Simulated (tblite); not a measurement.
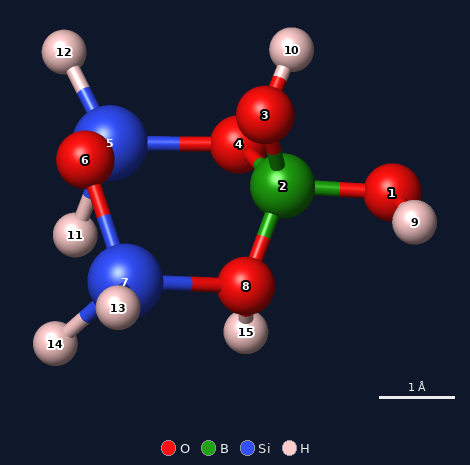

The input geometry (ball-and-stick view, seen at a tilt; atoms are numbered from 1 in the order of the input). Bond lengths as drawn: B–O 1.43 to 1.48 Å, H–O 0.97 to 0.99 Å, H–Si 1.46 to 1.48 Å and O–Si 1.73 to 1.74 Å.

Geometry relaxation, with input and output: BSi2H7O5 (part 1 of 2)

BSi2H7O5, computed with GFN2-xTB geometry optimisation, gas phase (tblite 0.8.0).

Output:
```
step      E/eV     max force
  0    -784.85331    4.567
  1    -785.74320    2.520
  2    -786.09639    1.925
  3    -786.24341    0.939
  4    -786.41344    0.651
  5    -786.53013    0.919
  6    -786.65375    0.915
  7    -786.80633    1.061
  8    -786.95233    1.184
  9    -787.08911    0.965
 10    -787.23533    1.130
 11    -787.39833    1.072
 12    -787.42363    2.713
 13    -787.58780    0.943
 14    -787.64769    0.587
 15    -787.71349    1.130
 16    -787.76194    0.676
 17    -787.83333    0.533
 18    -787.86648    0.501
 19    -787.88551    0.808
 20    -787.91237    0.623
 21    -787.92732    0.541
 22    -787.95506    0.278
 23    -787.96288    0.230
 24    -787.97195    0.271
 25    -787.97686    0.242
 26    -787.98601    0.339
 27    -787.99602    0.326
 28    -788.00581    0.249
 29    -788.01183    0.140
 30    -788.01614    0.174
 31    -788.02004    0.194
 32    -788.02397    0.176
 33    -788.02749    0.195
 34    -788.03007    0.156
 35    -788.03189    0.154
 36    -788.03326    0.103
 37    -788.03451    0.087
 38    -788.03558    0.071
 39    -788.03656    0.079
 40    -788.03740    0.102
 41    -788.03887    0.124
 42    -788.04094    0.165
 43    -788.04351    0.174
 44    -788.04585    0.146
 45    -788.04751    0.108
 46    -788.04846    0.084
 47    -788.04931    0.094
 48    -788.05018    0.216
 49    -788.05135    0.105
 50    -788.05255    0.062
 51    -788.05341    0.082
 52    -788.05410    0.101
 53    -788.05504    0.095
 54    -788.05585    0.091
 55    -788.05674    0.086
 56    -788.05779    0.090
 57    -788.05901    0.098
 58    -788.06008    0.108
 59    -788.06109    0.060
 60    -788.06189    0.076
 61    -788.06289    0.083
 62    -788.06413    0.102
 63    -788.06571    0.165
 64    -788.06727    0.158
 65    -788.06917    0.261
 66    -788.07101    0.116
 67    -788.07262    0.116
 68    -788.07421    0.158
 69    -788.07570    0.168
 70    -788.07766    0.156
 71    -788.08031    0.138
 72    -788.08340    0.176
 73    -788.08586    0.167
 74    -788.08804    0.144
 75    -788.09019    0.148
 76    -788.09387    0.136
 77    -788.09630    0.139
 78    -788.09921    0.193
 79    -788.10202    0.143
 80    -788.10504    0.132
 81    -788.10780    0.116
 82    -788.10989    0.140
 83    -788.11160    0.124
 84    -788.11389    0.170
 85    -788.11824    0.159
 86    -788.12230    0.126
 87    -788.12543    0.105
 88    -788.12753    0.167
 89    -788.12909    0.177
 90    -788.13149    0.155
 91    -788.13483    0.219
 92    -788.14164    0.185
 93    -788.14592    0.235
 94    -788.15055    0.180
 95    -788.14302    0.587
 96    -788.15459    0.106
 97    -788.15551    0.128
 98    -788.15683    0.086
 99    -788.15980    0.107
100    -788.16188    0.131
101    -788.16428    0.135
102    -788.16594    0.202
103    -788.16798    0.101
104    -788.16994    0.104
105    -788.17214    0.105
106    -788.17345    0.129
107    -788.17499    0.124
108    -788.17632    0.082
109    -788.17744    0.081
110    -788.17818    0.093
111    -788.17905    0.100
112    -788.18056    0.097
113    -788.18261    0.112
114    -788.18545    0.149
115    -788.18780    0.083
116    -788.18909    0.107
117    -788.18968    0.079
118    -788.19017    0.074
119    -788.19101    0.058
120    -788.19195    0.072
121    -788.19272    0.075
122    -788.19349    0.071
123    -788.19448    0.077
124    -788.19560    0.065
125    -788.19656    0.069
126    -788.19717    0.068
127    -788.19756    0.053
128    -788.19796    0.052
129    -788.19850    0.051
130    -788.19924    0.054
131    -788.19988    0.067
132    -788.20061    0.080
133    -788.20131    0.062
134    -788.20187    0.054
135    -788.20228    0.049
136    -788.20268    0.048
137    -788.20310    0.053
138    -788.20346    0.031
139    -788.20367    0.036
140    -788.20383    0.042
141    -788.20405    0.052
142    -788.20452    0.067
143    -788.20502    0.083
144    -788.20543    0.060
145    -788.20570    0.055
146    -788.20595    0.036
147    -788.20627    0.040
148    -788.20660    0.060
149    -788.20685    0.049
150    -788.20706    0.042
151    -788.20732    0.044
152    -788.20771    0.051
153    -788.20820    0.055
154    -788.20871    0.057
155    -788.20921    0.058
156    -788.20964    0.050
157    -788.20999    0.045
158    -788.21029    0.044
159    -788.21060    0.041
160    -788.21105    0.053
161    -788.21146    0.061
162    -788.21201    0.055
163    -788.21250    0.058
164    -788.21304    0.062
165    -788.21362    0.066
166    -788.21372    0.171
167    -788.21462    0.037
168    -788.21491    0.025
169    -788.21513    0.032
170    -788.21522    0.026
171    -788.21535    0.024
172    -788.21544    0.023
173    -788.21548    0.019
174    -788.21552    0.017
175    -788.21556    0.017
176    -788.21561    0.016
177    -788.21565    0.017
178    -788.21570    0.020
179    -788.21575    0.019
180    -788.21581    0.022
181    -788.21587    0.030
182    -788.21592    0.023
183    -788.21598    0.019
184    -788.21604    0.023
185    -788.21610    0.031
186    -788.21620    0.038
187    -788.21630    0.035
188    -788.21638    0.032
189    -788.21646    0.028
190    -788.21653    0.025
191    -788.21667    0.027
192    -788.21673    0.018
193    -788.21681    0.019
194    -788.21690    0.018
195    -788.21699    0.021
196    -788.21714    0.029
197    -788.21709    0.070
198    -788.21731    0.031
199    -788.21737    0.027
200    -788.21743    0.018
201    -788.21743    0.018
202    -788.21844    0.044
203    -788.21873    0.037
204    -788.21898    0.018
205    -788.21883    0.110
206    -788.21910    0.017
207    -788.21913    0.021
208    -788.21919    0.028
209    -788.21921    0.020
210    -788.21923    0.007
```

Trajectory as extended XYZ (Å, eV, eV/Å), 28 frames, from step=0 to step=210:
```
15
Properties=species:S:1:pos:R:3:forces:R:3 step=0 energy=-784.85331
O    -2.3984   -0.0547    0.9306    0.1450  -1.5480  -0.2920
B    -1.0714    0.1192    0.3093   -3.4660   2.9550  -0.3410
O    -1.3525    0.5225   -1.0877   -0.2850   0.1400   0.1640
O    -0.3442    1.1846    0.9371    3.5180   0.1210  -0.7460
Si    1.2482    1.3311    0.2781   -2.6400   0.1910   0.1410
O     1.1728    0.4397   -1.2177    0.6130  -2.3110   2.6780
Si    0.9683   -1.1982   -0.6752    0.6460   2.2040  -2.1500
O    -0.3761   -1.1537    0.4058    2.3480  -2.0920  -0.8270
H    -2.8077   -0.8097    0.4305    0.2930   1.2410   0.8060
H    -1.8076    1.3959   -1.0442    0.6290  -1.2110  -0.1330
H     2.1318    0.5529    1.1545    0.1080   0.1960   0.1170
H     1.6805    2.7102    0.0718   -0.3200  -0.4070  -0.2130
H     0.7736   -2.1122   -1.8125   -0.3740   0.4970   0.4570
H     2.2412   -1.5100    0.0200   -0.6230  -0.1450   0.1430
H    -0.0457   -1.3842    1.2835   -0.5920   0.1680   0.1970
15
Properties=species:S:1:pos:R:3:forces:R:3 step=8 energy=-786.95233
O    -2.2373   -0.1916    1.1166   -0.2560   0.2040  -0.4300
B    -1.3623    0.5013    0.3416    0.2350  -0.7510  -0.2470
O    -1.5248    0.4867   -1.0500   -0.6280   0.7880   0.6230
O    -0.3055    1.1176    0.9207    0.2650   0.4930  -0.0350
Si    1.2091    1.3354    0.3636    0.4570   0.0050  -0.3980
O     1.4510    0.4028   -0.9653   -0.4720  -0.4580   0.1900
Si    1.1162   -1.2023   -0.7597    0.1080  -0.4140   0.0780
O    -0.1013   -1.5315    0.2523   -0.4730  -0.3050  -0.0210
H    -2.8673   -0.6467    0.5423    0.1310   0.0500   0.4030
H    -1.7660    1.3739   -1.3317    0.3460  -0.2800  -0.3440
H     2.1600    0.7141    1.2896   -0.2750   0.3450   0.3900
H     1.5328    2.6872   -0.0948   -0.3020  -0.1980   0.0750
H     0.6106   -1.9688   -1.9125    0.3710   0.6680   0.2200
H     2.2274   -1.6651    0.0775    0.3830  -0.1300  -0.4230
H    -0.1300   -1.3796    1.1936    0.1090  -0.0170  -0.0820
15
Properties=species:S:1:pos:R:3:forces:R:3 step=16 energy=-787.76194
O    -2.1175   -0.1936    1.1770   -0.0990   0.0360   0.3010
B    -1.4082    0.6101    0.3458   -0.1530  -0.1450  -0.2060
O    -1.9381    0.7282   -0.9037    0.2010   0.4620  -0.3280
O    -0.2775    1.1683    0.8225   -0.2240   0.1630   0.0480
Si    1.2682    1.3311    0.3831   -0.4490  -0.0270  -0.3130
O     1.4832    0.2162   -0.7712    0.2460   0.2270   0.0190
Si    1.2057   -1.3931   -0.7017   -0.3640   0.1680  -0.1440
O    -0.0581   -1.8284    0.2020    0.1310  -0.2550  -0.3040
H    -2.8996   -0.5393    0.7474   -0.0240  -0.0670   0.0310
H    -1.5548    1.2805   -1.5997    0.0550  -0.2970   0.6050
H     2.0667    0.9921    1.5360    0.1050   0.0680   0.2590
H     1.3515    2.6391   -0.2292    0.2470   0.0940  -0.1590
H     0.6641   -1.6555   -2.0153    0.2450  -0.1940  -0.2100
H     2.4079   -1.8739   -0.0661    0.3580  -0.3310  -0.0960
H    -0.1807   -1.4483    1.0573   -0.2730   0.0990   0.4960
15
Properties=species:S:1:pos:R:3:forces:R:3 step=24 energy=-787.97195
O    -2.1610   -0.1711    1.2308    0.0380   0.0930  -0.0180
B    -1.4968    0.6454    0.3702    0.0510   0.0050  -0.0660
O    -1.9924    0.8196   -0.8855    0.1470  -0.0330  -0.1430
O    -0.3560    1.2439    0.7779    0.0380  -0.0420   0.0980
Si    1.2046    1.3690    0.3691   -0.0170   0.0210   0.0280
O     1.5474    0.1975   -0.6946   -0.1460  -0.0260   0.1070
Si    1.2251   -1.4083   -0.7155    0.0750  -0.0740  -0.0080
O     0.0079   -1.9049    0.2208   -0.0420  -0.0070  -0.0500
H    -2.9419   -0.5733    0.8470    0.0380   0.0660   0.0190
H    -1.3994    1.2569   -1.5027   -0.1940  -0.0120   0.1900
H     1.9698    1.1357    1.5875   -0.0860   0.0690   0.0430
H     1.4250    2.6249   -0.3322   -0.0100  -0.0320  -0.0680
H     0.8118   -1.6771   -2.0806   -0.0240   0.0010  -0.0340
H     2.4565   -2.0207   -0.2448    0.1200  -0.0650  -0.0080
H    -0.2879   -1.5041    1.0364    0.0110   0.0370  -0.0900
15
Properties=species:S:1:pos:R:3:forces:R:3 step=32 energy=-788.02397
O    -2.1569   -0.1260    1.2706   -0.0050   0.0150  -0.0780
B    -1.5005    0.6662    0.3852    0.0730   0.0990   0.0330
O    -1.9769    0.8037   -0.8812    0.0220  -0.0270  -0.0430
O    -0.3796    1.2838    0.8135    0.1280   0.0100  -0.0770
Si    1.1815    1.3892    0.3913   -0.0360  -0.0830  -0.0380
O     1.5409    0.1364   -0.5704    0.0160  -0.0490   0.0820
Si    1.2779   -1.4749   -0.7306   -0.0640   0.1440   0.0440
O     0.0468   -2.0000    0.1764    0.0180  -0.0020   0.0650
H    -2.9536   -0.5156    0.9129   -0.0570  -0.0310  -0.0150
H    -1.4202    1.2982   -1.4857   -0.0990  -0.0440   0.1390
H     1.8786    1.2779    1.6643    0.0260   0.0460  -0.0200
H     1.4129    2.5712   -0.4376   -0.0330  -0.0860   0.0300
H     0.8533   -1.6551   -2.1076    0.0340   0.0050  -0.0930
H     2.5216   -2.1185   -0.3267    0.0040   0.0230   0.0100
H    -0.3131   -1.5031    0.9096   -0.0280  -0.0210  -0.0410
15
Properties=species:S:1:pos:R:3:forces:R:3 step=40 energy=-788.03740
O    -2.1578   -0.1138    1.2775    0.0120  -0.0080   0.0180
B    -1.5025    0.6835    0.3952    0.0310  -0.0210  -0.0030
O    -1.9908    0.7951   -0.8697   -0.0020   0.0200  -0.0090
O    -0.3771    1.3025    0.8008    0.0320  -0.0570  -0.0140
Si    1.1912    1.3817    0.4029   -0.0490   0.0000  -0.0240
O     1.5757    0.0986   -0.5010   -0.0360   0.0060   0.0500
Si    1.2819   -1.4952   -0.7380    0.0330   0.0790   0.0560
O     0.0771   -2.0518    0.1866    0.0180   0.0250   0.0040
H    -2.9655   -0.4905    0.9279    0.0010  -0.0020  -0.0130
H    -1.4513    1.3100   -1.4683   -0.0400   0.0120   0.0040
H     1.8739    1.3564    1.6895    0.0080  -0.0020  -0.0640
H     1.3921    2.5262   -0.4800    0.0350  -0.0080   0.0040
H     0.8866   -1.6178   -2.1361    0.0000   0.0230   0.0240
H     2.5303   -2.1386   -0.3536    0.0070  -0.0520  -0.0070
H    -0.3509   -1.5128    0.8501   -0.0500  -0.0150  -0.0250
15
Properties=species:S:1:pos:R:3:forces:R:3 step=48 energy=-788.05018
O    -2.1497   -0.1298    1.2855    0.0280  -0.0080  -0.0520
B    -1.5056    0.6789    0.4015    0.0590   0.0070  -0.0210
O    -2.0369    0.8060   -0.8480    0.0720   0.0770   0.0250
O    -0.3683    1.2830    0.7881    0.0290  -0.0040  -0.0650
Si    1.2033    1.3960    0.4031   -0.1020  -0.0740   0.0000
O     1.6409    0.0640   -0.3908    0.0180  -0.0380  -0.0260
Si    1.3117   -1.5050   -0.7092    0.0040   0.0240   0.0030
O     0.1257   -2.0979    0.2165    0.1480  -0.0980  -0.1220
H    -2.9791   -0.4634    0.9425   -0.0170  -0.0390   0.0240
H    -1.5348    1.3463   -1.4585   -0.0450  -0.0280   0.0510
H     1.8971    1.4653    1.6746   -0.0010   0.0170   0.0670
H     1.3975    2.4821   -0.5477   -0.0090   0.0630  -0.0390
H     0.9316   -1.5201   -2.1202   -0.0400  -0.0030   0.0270
H     2.5369   -2.2200   -0.3877   -0.0190  -0.0190   0.0350
H    -0.4578   -1.5519    0.7342   -0.1240   0.1210   0.0940
15
Properties=species:S:1:pos:R:3:forces:R:3 step=56 energy=-788.05779
O    -2.1121   -0.1727    1.2632    0.0320  -0.0160  -0.0040
B    -1.4953    0.6685    0.3889   -0.0070   0.0350  -0.0240
O    -2.0661    0.8470   -0.8350   -0.0120  -0.0300  -0.0170
O    -0.3531    1.2655    0.7574   -0.0010  -0.0270   0.0020
Si    1.2184    1.3947    0.3936   -0.0450  -0.0530  -0.0220
O     1.6954    0.0564   -0.3681   -0.0160  -0.0410  -0.0010
Si    1.3252   -1.5039   -0.6960   -0.0300  -0.0050   0.0230
O     0.1485   -2.1003    0.2378   -0.0120   0.0560   0.0220
H    -2.9684   -0.4778    0.9617    0.0160  -0.0270  -0.0170
H    -1.5690    1.3803   -1.4531   -0.0170   0.0450   0.0280
H     1.8829    1.5089    1.6758    0.0410   0.0020   0.0800
H     1.3842    2.4817   -0.5623    0.0290   0.0410  -0.0630
H     0.9070   -1.4869   -2.0986    0.0300  -0.0130   0.0340
H     2.5192   -2.2682   -0.3655   -0.0350   0.0400  -0.0300
H    -0.5041   -1.5599    0.6842    0.0270  -0.0070  -0.0100
15
Properties=species:S:1:pos:R:3:forces:R:3 step=64 energy=-788.06727
O    -2.0386   -0.2639    1.2034    0.0290  -0.0220   0.0000
B    -1.4728    0.6396    0.3525   -0.0210   0.0310   0.0380
O    -2.0953    0.8784   -0.8339   -0.0250   0.0370   0.0200
O    -0.3302    1.2324    0.7143   -0.0290   0.0520  -0.0030
Si    1.2449    1.3908    0.3765   -0.0440   0.0250  -0.0080
O     1.7447    0.0538   -0.3678   -0.0120  -0.0350   0.0280
Si    1.3088   -1.4989   -0.6558   -0.0190  -0.0310  -0.0190
O     0.1448   -2.0595    0.3098    0.1240  -0.0560  -0.0810
H    -2.9140   -0.5528    0.9451    0.0080  -0.0360  -0.0540
H    -1.6504    1.5018   -1.4053   -0.0130   0.0160  -0.0340
H     1.8738    1.5388    1.6755    0.0380  -0.0120   0.0280
H     1.4042    2.4774   -0.5869    0.0230  -0.0140  -0.0180
H     0.8857   -1.4812   -2.0547   -0.0140  -0.0160  -0.0180
H     2.4804   -2.2943   -0.3414    0.0230  -0.0060   0.0190
H    -0.5733   -1.5290    0.6526   -0.0670   0.0670   0.1040
15
Properties=species:S:1:pos:R:3:forces:R:3 step=72 energy=-788.08340
O    -1.9695   -0.3198    1.1365   -0.0120   0.0080   0.0590
B    -1.4700    0.6644    0.3327   -0.0030   0.0530   0.0580
O    -2.1292    0.9355   -0.8258    0.1060   0.0820  -0.0060
O    -0.3509    1.2933    0.7199    0.0190  -0.0290  -0.1730
Si    1.2340    1.3813    0.3750   -0.0640   0.0700   0.0080
O     1.7003    0.0412   -0.3810   -0.0050   0.0620   0.0020
Si    1.2889   -1.5209   -0.6478   -0.0420  -0.0080   0.0410
O     0.1324   -2.0392    0.3452   -0.0400  -0.0380   0.0240
H    -2.8245   -0.6566    0.8677   -0.0020  -0.0250  -0.0610
H    -1.7015    1.5807   -1.3896   -0.0870  -0.0100   0.0310
H     1.8641    1.5014    1.6749    0.0450  -0.0090   0.0630
H     1.4470    2.4630   -0.5834   -0.0140  -0.0100  -0.0130
H     0.8554   -1.5386   -2.0433   -0.0070  -0.0150  -0.0140
H     2.4840   -2.2788   -0.3273    0.0140  -0.0370   0.0070
H    -0.5478   -1.4733    0.7302    0.0920  -0.0960  -0.0270
15
Properties=species:S:1:pos:R:3:forces:R:3 step=80 energy=-788.10504
O    -1.8769   -0.3528    1.0599    0.0240   0.0120  -0.0460
B    -1.4767    0.7190    0.3086    0.0170   0.0210  -0.0430
O    -2.2333    1.0449   -0.7754    0.0160  -0.0510   0.0540
O    -0.3592    1.3788    0.6369   -0.0240  -0.0260  -0.0290
Si    1.2449    1.3897    0.3812   -0.1220   0.0390  -0.0340
O     1.6883   -0.0050   -0.2802    0.1200   0.0020  -0.0200
Si    1.2966   -1.5600   -0.6039   -0.0160  -0.0480   0.0400
O     0.1592   -2.1096    0.3931    0.0200  -0.0770  -0.0430
H    -2.6797   -0.7660    0.7383   -0.0420   0.0530   0.0280
H    -1.8826    1.7448   -1.3231   -0.0300   0.0650   0.0140
H     1.8521    1.5671    1.6891   -0.0050  -0.0220   0.0030
H     1.4826    2.4042   -0.6423    0.0520   0.0250   0.0140
H     0.8458   -1.5469   -1.9920   -0.0170   0.0080  -0.0670
H     2.4804   -2.3525   -0.3327    0.0580   0.0260   0.0250
H    -0.5288   -1.5222    0.7264   -0.0510  -0.0270   0.1050
15
Properties=species:S:1:pos:R:3:forces:R:3 step=88 energy=-788.12753
O    -1.8001   -0.3712    0.9686    0.0100   0.0180  -0.0670
B    -1.4782    0.7540    0.2567   -0.0170  -0.0130  -0.0920
O    -2.3282    1.1225   -0.7437   -0.0160  -0.0300   0.1630
O    -0.3590    1.4329    0.5295   -0.0350  -0.0480  -0.0570
Si    1.2540    1.3843    0.3495   -0.0170   0.0090   0.0570
O     1.7272   -0.0505   -0.2019   -0.0460   0.0310   0.0070
Si    1.3132   -1.5954   -0.5636    0.0250  -0.0330  -0.0030
O     0.1825   -2.2049    0.4081    0.0190   0.0350   0.0460
H    -2.6115   -0.7785    0.6600   -0.0360   0.0310   0.0500
H    -2.0853    1.9166   -1.2149    0.0210   0.0380  -0.0390
H     1.8047    1.5992    1.6784    0.0090  -0.0190   0.0060
H     1.5480    2.3892   -0.6713    0.0390  -0.0710  -0.0040
H     0.8388   -1.5410   -1.9472    0.0290  -0.0150  -0.0070
H     2.5151   -2.3769   -0.3145   -0.0280   0.0610  -0.0160
H    -0.5083   -1.6470    0.7902    0.0440   0.0060  -0.0440
```

Run time: the GFN2-xTB geometry optimisation behind this (15 atoms in its input) needed 11 s of wall time on one thread of Arm Neoverse V1. The host was shared with other jobs, which can slow a run.
